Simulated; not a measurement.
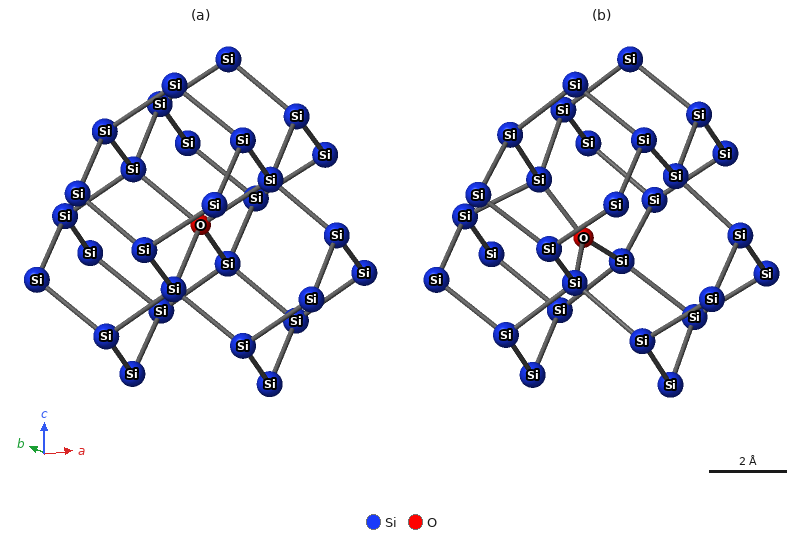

The structure of a defect cell of composition Si215O (cell charge +2) before (left) and after (right) a relaxation, at one scale.

Style: ball-and-stick. Shown: the atoms within 5.0 Å of the atom that moves most (axes of the cell of the calculation (origin shifted)), slightly off an axis.

Computed with an electronic-structure code, DFT, PBEsol, PAW, plane waves. Settings: plane-wave cutoff 420 eV; k-point mesh 1 × 1 × 1; mesh shifted by (0.25, 0.25, 0.25); no spin polarisation; atoms relaxed in a fixed cell; force threshold 0.03 eV/Å; at most 80 steps.

> Summarise the run.

The largest move is that of the O atom, 0.64 Å along [−1 1 −1]. Largest moves by element: O 0.64 Å, Si 0.32 Å. The cell doesn't change. Some distances before and after: O–Si 2.360 → 3.163 Å, O–Si 2.363 → 1.916 Å, O–Si 2.322 → 1.911 Å, Si–Si 2.420 → 2.347 Å. Among the angles between lasting bonds that change: Si–Si–Si 110.3° → 101.9°, Si–Si–Si 109.0° → 102.0°, Si–Si–Si 110.5° → 106.0°. After 12 geometry steps the energy has fallen by 2.912 eV per cell of the calculation. Largest force component: 1.1 eV/Å at the start, 0.017 eV/Å at the end.

Limits of the set-up: the cell is charged, on a uniform background, and energies carry no finite-size correction.

The PBEsol relaxation behind this (216 atoms in its input) needed 74 s of wall time on one NVIDIA GB300 GPU, with 8 threads of Arm Neoverse V2. Launch command: `dft run in.yaml --threads 8 --pin off --max-ram 118750MiB --runs-dir r --events-out ev --progress --plain --backend cuda --devices 0,`. The host was shared, and the program was a development build.
